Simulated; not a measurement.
Input

```
crystal:
  lattice:
    - [-1.8844666041, 7.0680016838, 2.3752644398]
    - [3.8686484365, -14.1159689976, 4.7725493821]
    - [1.9394097916, 7.0731671537, -2.3459327409]
  atoms:
    - { symbol: Ga, position: [0.4186730053, 0.1182486593, 0.1715533694] }
    - { symbol: Ga, position: [0.0662557676, 0.1000914448, 0.7888794915] }
    - { symbol: Sb, position: [0.6768142872, 0.0932778015, 0.5092370676] }
    - { symbol: P, position: [0.3597868276, 0.0075052095, 0.2873530634] }
    - { symbol: P, position: [0.6678289967, -0.0276418361, 0.6238168561] }
    - { symbol: P, position: [0.0446588668, 0.0327588788, 0.0175468053] }
    - { symbol: Ga, position: [0.3946116089, 0.6300696501, 0.2012533411] }
    - { symbol: Ga, position: [0.0347123907, 0.5991902407, 0.8325719363] }
    - { symbol: Sb, position: [0.6620860736, 0.5886165872, 0.5152674088] }
    - { symbol: P, position: [0.3310362766, 0.4854035644, 0.2994880957] }
    - { symbol: P, position: [0.6727118585, 0.4996135583, 0.6747653379] }
    - { symbol: P, position: [0.0205890314, 0.4893118156, -0.0541265688] }
kpoints:
  mp_grid: { grid: [6, 6, 6] }
hamiltonian:
  xc: pbesol
scf:
  occupations: { method: fermi_dirac, width: 0.05 }
relax:
  f_tol: 0.01
  cell: {}
  max_steps: 120
output:
  write_density: true
  write_potential: true
  elf: true
  volumetric_format: npy
```

The fields are those of the relaxed geometry.

Space group Imm2 (the run itself found P1); a cell that goes back to a database of computed crystals (as listed there, or changed since), not necessarily the ambient phase; started from the Cu2GeS3-44 prototype, which need not be the ambient phase; changed on purpose from its base cell (shaken).

These are results of an electronic-structure code, DFT, PBEsol, plane waves, PAW, not measurements.

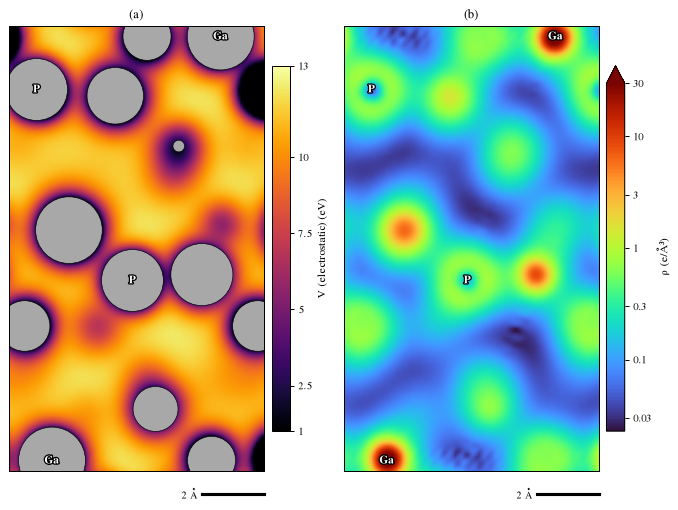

Ga2SbP3. (a) electrostatic potential energy of an electron; (b) valence charge density (pseudo) on the (011) plane of the calculation cell. Grey discs cover the atomic cores in the potential map.

Q: What do the fields say about this system?

A:
- The plane passes through Ga and P nuclei.
- Atoms just off the plane (Ga, 0.4 Å away, Sb, 0.5 Å away and P, 0.6 Å away) can leave unmarked features too.
- Between the atoms the lowest density in this plane is 0.02 e/Å³.
- Outside the cores the potential energy rises away from the atoms and is highest about 2.1 Å from the nearest atoms; its zero is arbitrary.

Time and hardware: the PBEsol relaxation behind this (12 atoms in its input) took 2.4 min of wall time on one NVIDIA H100 GPU, with 2 threads of AMD EPYC 7R13 (Zen 3). The host was shared, so the time is rough. The program was a development build.
